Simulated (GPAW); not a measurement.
# Bi chain with one Ge atom in line: one junction, four ways to compute it

The conductance of a Bi chain with one Ge atom in line at zero bias, for electrons of each energy, on one geometry (GPAW), by PBE and DZP basis; PBE and SZP basis; PBE and SZ basis; revPBE and DZP basis. SZ, SZP and DZP are atomic-orbital bases of growing size. The atoms stand where they were built, without relaxation. Spin–orbit coupling is left out, which changes the bands of Bi strongly. Both spins are treated alike.

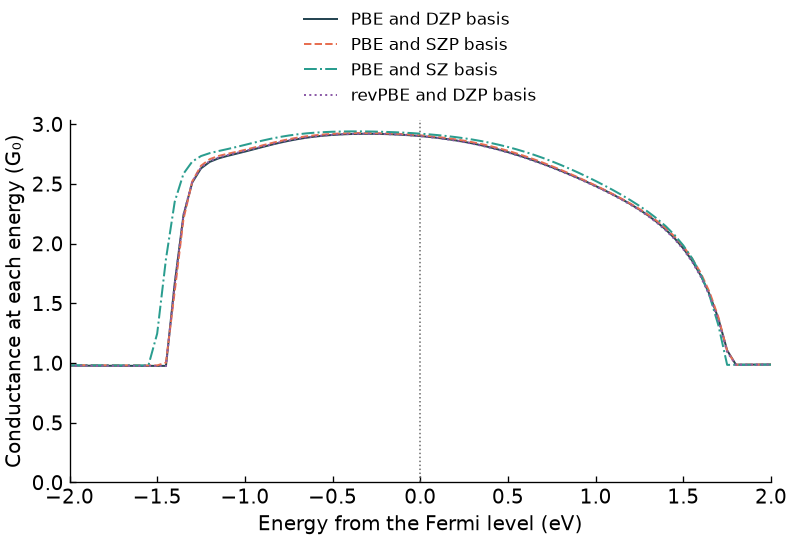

| run | conductance at the Fermi level (G₀ = 2e²/h) |
| --- | --- |
| PBE and DZP basis | 2.90 |
| PBE and SZP basis | 2.91 |
| PBE and SZ basis | 2.92 |
| revPBE and DZP basis | 2.90 |

At the Fermi level the conductances lie within 1 % of each other. The largest difference from the first one anywhere in the window is 0.89 G₀.

Wall times in the study that this comes from, which may hold more runs than are used here (GPAW, transmission, GeBi8, 9 atoms, k-mesh 1×1×3, transverse mesh 1×1), all on 1 thread of Intel Xeon Platinum 8259CL at 2.50GHz (Skylake/Cascade Lake), shared host:

| level | basis | wall time |
| --- | --- | --- |
| PBE, LCAO | dzp | 49 s |
| PBE, LCAO | szp(dzp) | 40 s |
| PBE, LCAO | sz(dzp) | 31 s |
| revPBE, LCAO | dzp | 46 s |
